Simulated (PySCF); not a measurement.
Run report: C2H8AlAsO, geometry relaxation

C2H8AlAsO, SMILES C[O][AlH][CH2][AsH2], computed with PBE0-D3(BJ)/def2-SVP geometry optimisation, gas phase (PySCF 2.14.0).

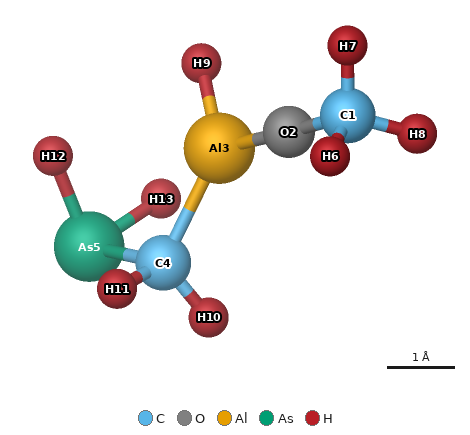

**Figure 1.** The structure as given in the input (ball-and-stick view, seen at an oblique angle; atoms are numbered from 1 in the order of the input). Sticks mark near contacts. Bond lengths as drawn: Al–C 1.96 Å, Al–H 1.56 Å, Al–O 1.66 Å, As–C 2.01 Å, As–H 1.52 Å, C–H 1.07 to 1.12 Å and C–O 1.42 Å.

**Key numbers**

- outcome: converged
- total energy: −2633.550483 hartree
- dipole moment: 1.70 D
- point group: C1
- hardware: 1 CPU thread, shared host
- wall time: 35 s
- peak memory: 0.55 GiB

**Input file**
```
{"job": {"xc": "PBE0", "basis": "def2-SVP", "d3": "d3bj", "grid": 1, "maxiter": 30, "shake": 0.01, "kind": "geom"}, "charge": 0, "multiplicity": 1}
C      2.858870     0.474370    -0.279430
O      1.488020     0.295580     0.041540
Al    -0.103400     0.080100     0.458620
C     -1.479790    -0.556490    -0.777020
As    -3.227720    -0.575020     0.218960
H      3.160680    -0.249730    -1.005430
H      3.465260     0.422410     0.614250
H      2.987410     1.496750    -0.727810
H     -0.415770     0.421650     1.944970
H     -1.657040     0.066190    -1.655850
H     -1.360880    -1.577010    -1.156010
H     -2.634560    -1.135290     1.505570
H     -3.075260     0.819620     0.807320
```

The first line tells a small driver script what to run in PySCF; the rest is the geometry in Å.

Launch command:
```bash
OMP_NUM_THREADS=1 python <driver script> task.json out
```

**The program's output**
```
step   0  E = -2633.54493559  max force = 0.046374
step   1  E = -2633.54967207  max force = 0.009462
step   2  E = -2633.55024179  max force = 0.004941
step   3  E = -2633.55044680  max force = 0.001631
step   4  E = -2633.55047063  max force = 0.001080
step   5  E = -2633.55048329  max force = 0.000432
optimisation converged
```

**Trajectory as extended XYZ (Å, eV, eV/Å), 6 frames, from step=0 to step=5**
```
13
Properties=species:S:1:pos:R:3:forces:R:3 step=0 energy=-71662.40784
C     2.8589    0.4744   -0.2794   -2.3846   1.4972   0.1792
O     1.4880    0.2956    0.0415    1.8401   0.1303  -0.5294
Al   -0.1034    0.0801    0.4586   -0.1835  -0.1503  -0.2387
C    -1.4798   -0.5565   -0.7770   -0.5078   0.0425   0.6251
As   -3.2277   -0.5750    0.2190    0.2245  -0.0847  -0.2230
H     3.1607   -0.2497   -1.0054    0.4965  -0.8428  -0.7185
H     3.4653    0.4224    0.6142    0.4867  -0.1524   0.5384
H     2.9874    1.4968   -0.7278    0.0813  -0.5923   0.2266
H    -0.4158    0.4217    1.9450   -0.2110   0.0695   0.3830
H    -1.6570    0.0662   -1.6559    0.0749   0.2799  -0.2934
H    -1.3609   -1.5770   -1.1560    0.1909  -0.2355  -0.0405
H    -2.6346   -1.1353    1.5056   -0.0503  -0.1707   0.1062
H    -3.0753    0.8196    0.8073   -0.0577   0.2094  -0.0152
13
Properties=species:S:1:pos:R:3:forces:R:3 step=1 energy=-71662.53673
C     2.8323    0.4740   -0.3236   -0.4696   0.2294   0.0338
O     1.5145    0.3052    0.0542    0.2013   0.0104  -0.0960
Al   -0.0766    0.1072    0.5426    0.1155  -0.0537  -0.1600
C    -1.4340   -0.5274   -0.7100   -0.4866   0.0226   0.2736
As   -3.2452   -0.6035    0.1411    0.2047   0.0488  -0.0093
H     3.1291   -0.2787   -1.0736    0.1121  -0.0539   0.0313
H     3.5033    0.4107    0.5495    0.1221  -0.0780  -0.0273
H     2.9774    1.4726   -0.7814    0.0540  -0.0952   0.0234
H    -0.4097    0.4445    2.0470   -0.0565   0.0183   0.0915
H    -1.5633    0.1144   -1.5956    0.1203   0.0300  -0.0608
H    -1.2593   -1.5454   -1.0915    0.1406  -0.0308  -0.0413
H    -2.7714   -1.1872    1.4733   -0.0241  -0.0873  -0.0019
H    -3.1912    0.7962    0.7576   -0.0338   0.0394  -0.0568
13
Properties=species:S:1:pos:R:3:forces:R:3 step=2 energy=-71662.55223
C     2.8276    0.4770   -0.3326   -0.1643   0.0283   0.0321
O     1.5164    0.3092    0.0515    0.0804   0.0278  -0.0582
Al   -0.0718    0.1101    0.5516    0.0826  -0.0096  -0.0304
C    -1.4381   -0.5222   -0.6907   -0.2541  -0.0048   0.1383
As   -3.2487   -0.6051    0.1338    0.0611   0.0178  -0.0243
H     3.1287   -0.2814   -1.0770    0.0421  -0.0287  -0.0007
H     3.5144    0.4043    0.5295    0.0370  -0.0264   0.0039
H     2.9849    1.4687   -0.7944    0.0012   0.0043  -0.0031
H    -0.4059    0.4501    2.0628   -0.0170  -0.0018   0.0043
H    -1.5416    0.1218   -1.5802    0.0629   0.0081  -0.0151
H    -1.2375   -1.5356   -1.0771    0.0720   0.0043  -0.0085
H    -2.8060   -1.2127    1.4678    0.0001  -0.0126  -0.0213
H    -3.2165    0.7985    0.7448   -0.0043  -0.0068  -0.0170
13
Properties=species:S:1:pos:R:3:forces:R:3 step=3 energy=-71662.55781
C     2.8210    0.4752   -0.3461    0.0839  -0.0305   0.0073
O     1.5173    0.3127    0.0500   -0.0627   0.0041  -0.0064
Al   -0.0643    0.1162    0.5722    0.0243   0.0016   0.0047
C    -1.4384   -0.5144   -0.6637   -0.0121   0.0071   0.0192
As   -3.2563   -0.6088    0.1156   -0.0319  -0.0176  -0.0363
H     3.1211   -0.2883   -1.0881   -0.0183   0.0056  -0.0071
H     3.5219    0.3970    0.5061   -0.0135   0.0145   0.0035
H     2.9801    1.4643   -0.8124   -0.0003   0.0120  -0.0051
H    -0.3939    0.4582    2.0861    0.0076  -0.0055  -0.0144
H    -1.5095    0.1320   -1.5555    0.0107   0.0006   0.0003
H    -1.2061   -1.5208   -1.0533    0.0054   0.0011   0.0084
H    -2.8404   -1.2328    1.4492    0.0010   0.0084   0.0095
H    -3.2466    0.7924    0.7295    0.0060  -0.0016   0.0165
13
Properties=species:S:1:pos:R:3:forces:R:3 step=4 energy=-71662.55846
C     2.8229    0.4751   -0.3496    0.0555  -0.0253   0.0045
O     1.5185    0.3149    0.0473   -0.0322   0.0100  -0.0165
Al   -0.0612    0.1184    0.5751    0.0059  -0.0007   0.0082
C    -1.4389   -0.5125   -0.6570    0.0097   0.0068   0.0119
As   -3.2620   -0.6116    0.1104   -0.0096  -0.0044  -0.0220
H     3.1203   -0.2896   -1.0916   -0.0127   0.0071  -0.0003
H     3.5240    0.3975    0.5026   -0.0143   0.0091   0.0011
H     2.9834    1.4636   -0.8174   -0.0060   0.0039  -0.0002
H    -0.3859    0.4610    2.0891    0.0057  -0.0027  -0.0020
H    -1.5032    0.1340   -1.5495   -0.0037  -0.0016  -0.0001
H    -1.2005   -1.5177   -1.0462   -0.0046  -0.0032   0.0063
H    -2.8546   -1.2377    1.4460    0.0031   0.0045   0.0009
H    -3.2571    0.7874    0.7304    0.0032  -0.0035   0.0081
13
Properties=species:S:1:pos:R:3:forces:R:3 step=5 energy=-71662.55880
C     2.8230    0.4745   -0.3542    0.0047  -0.0048   0.0114
O     1.5175    0.3180    0.0437   -0.0042   0.0118  -0.0222
Al   -0.0588    0.1220    0.5811   -0.0042  -0.0047   0.0035
C    -1.4370   -0.5102   -0.6499    0.0142   0.0052  -0.0007
As   -3.2649   -0.6142    0.1033    0.0003   0.0053   0.0038
H     3.1164   -0.2915   -1.0958   -0.0002   0.0008   0.0033
H     3.5228    0.3982    0.4987   -0.0002   0.0001  -0.0017
H     2.9840    1.4623   -0.8236   -0.0018  -0.0006   0.0005
H    -0.3768    0.4648    2.0960    0.0025  -0.0017   0.0028
H    -1.4965    0.1360   -1.5431   -0.0041  -0.0049  -0.0019
H    -1.1942   -1.5150   -1.0377   -0.0043  -0.0020   0.0027
H    -2.8647   -1.2433    1.4398   -0.0011  -0.0035  -0.0021
H    -3.2651    0.7813    0.7313   -0.0015  -0.0010   0.0004
```

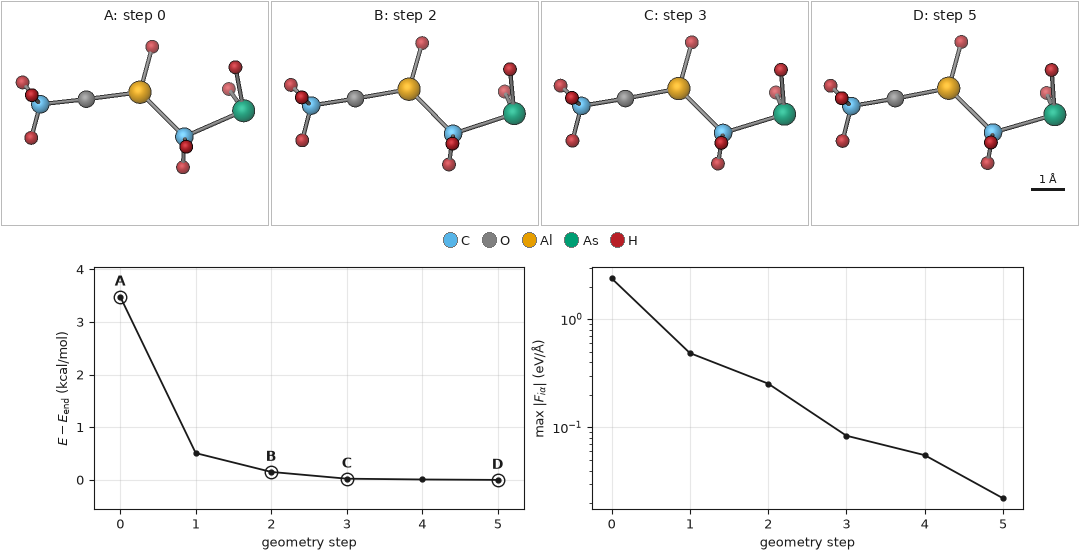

**Figure 2.** Frames of the relaxation (ball-and-stick view, seen at a tilt) above the curves, on which the letters mark them (steps are counted from 0).

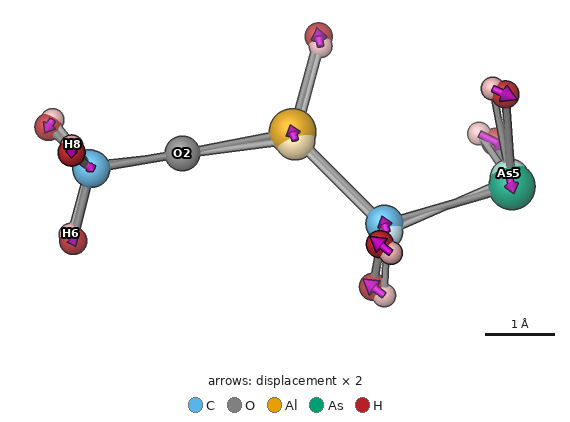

**Figure 3.** Start (faint) and end (solid) with the displacements as pink arrows, magnified 2 times (ball-and-stick view, seen at a tilt). The two geometries are laid on each other by the best rigid fit. The energy falls by 3.48 kcal/mol in 5 geometry steps. The largest force component goes from 2.4 to 0.022 eV/Å. The atom that moves furthest after the best rigid fit is H12 (0.27 Å). Largest moves by element: H 0.27 Å, C 0.14 Å, Al 0.14 Å, As 0.13 Å, O 0.04 Å. Distances before and after: C1–O2 1.419 → 1.374 Å, C1–H6 1.069 → 1.106 Å, C4–As5 2.012 → 1.980 Å, Al3–H9 1.557 → 1.585 Å. Among the angles that change: Al3–C4–As5 107.6° → 115.4°, Al3–C4–H10 115.9° → 111.0°, H6–C1–H7 111.7° → 107.6°. (Atoms are counted from 1 in the order of the input.)

Hardware used: one thread of Intel Xeon Platinum 8488C. The machine was shared with other jobs.
